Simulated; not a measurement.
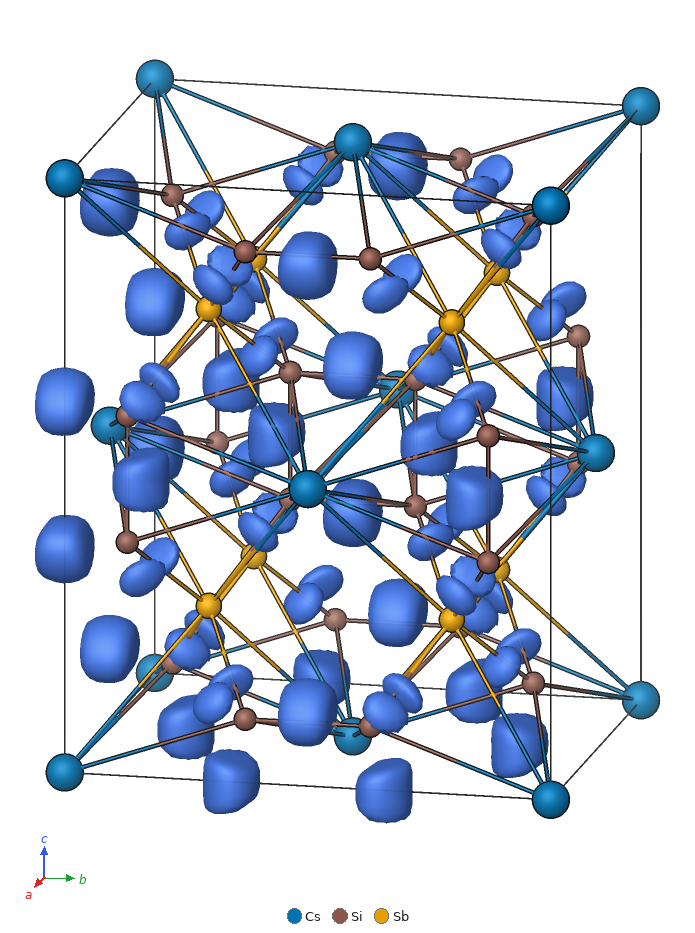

CsSi4Sb2. Isosurface of the electron localisation function at 0.8 (blue), seen slightly off an axis. Only the valence region is drawn (cores and ρ < 0.01 e/Å³ removed). Sticks mark near contacts.

Space group Fmmm; a generated structure, not necessarily the stable one; changed on purpose from its base cell (volume × 0.88, shape and atoms relaxed); computed pressure about 6 GPa in this cell; computed without spin polarisation.

Computed with an electronic-structure code, DFT PBE, scalar-relativistic, plane waves, PAW.

In a PAW calculation such maps are meaningful between the atoms, not at the nuclei.

```
CELL_PARAMETERS angstrom
0.00000 0.00000 7.27244
-8.84958 0.00000 0.00000
0.00000 -10.89395 0.00000
ATOMIC_POSITIONS crystal
Cs 0.00000 0.50000 0.50000
Cs 0.00000 0.00000 0.00000
Cs 0.50000 0.00000 0.50000
Cs 0.50000 0.50000 0.00000
Si 0.00000 0.12862 0.60657
Si 0.00000 0.62862 0.10657
Si 0.50000 0.62862 0.60657
Si 0.50000 0.12862 0.10657
Si 0.00000 0.37138 0.89343
Si 0.00000 0.87138 0.39343
Si 0.50000 0.87138 0.89343
Si 0.50000 0.37138 0.39343
Si 0.00000 0.87138 0.60657
Si 0.00000 0.37138 0.10657
Si 0.50000 0.37138 0.60657
Si 0.50000 0.87138 0.10657
Si 0.00000 0.62862 0.89343
Si 0.00000 0.12862 0.39343
Si 0.50000 0.12862 0.89343
Si 0.50000 0.62862 0.39343
Sb 0.25000 0.25000 0.75000
Sb 0.25000 0.75000 0.25000
Sb 0.75000 0.75000 0.75000
Sb 0.75000 0.25000 0.25000
Sb 0.25000 0.75000 0.75000
Sb 0.25000 0.25000 0.25000
Sb 0.75000 0.25000 0.75000
Sb 0.75000 0.75000 0.25000
```

Question: What do the ELF domains correspond to?

Answer: At this value the surface marks out 16 regions between bonded Si–Si atoms and 32 lobes of the valence shell of Si pointing towards Sb (polar bonds), counted in one cell of 28 atoms. Regions shared between cells count once.

Values along some short contacts:
Si–Si (2.28 Å): the ELF peaks at about 0.95 between the atoms. Si–Sb (2.63 Å): the ELF peaks at about 0.85 in the valence shell of Si, 1.0 Å from its nucleus, and is about 0.75 at the midpoint.

Time and hardware: the PBE fixed-volume relaxation behind this (7 atoms in its input) took 67 s (wall time) on one thread of Arm Neoverse V2, with a peak memory of 0.57 GiB. Command: `dft run input.yaml --threads 1 --pin off --max-ram 2560MiB --backend cpu --events-out ev --progress --plain --runs-dir out`. The host was shared with other jobs. The program was a development build.
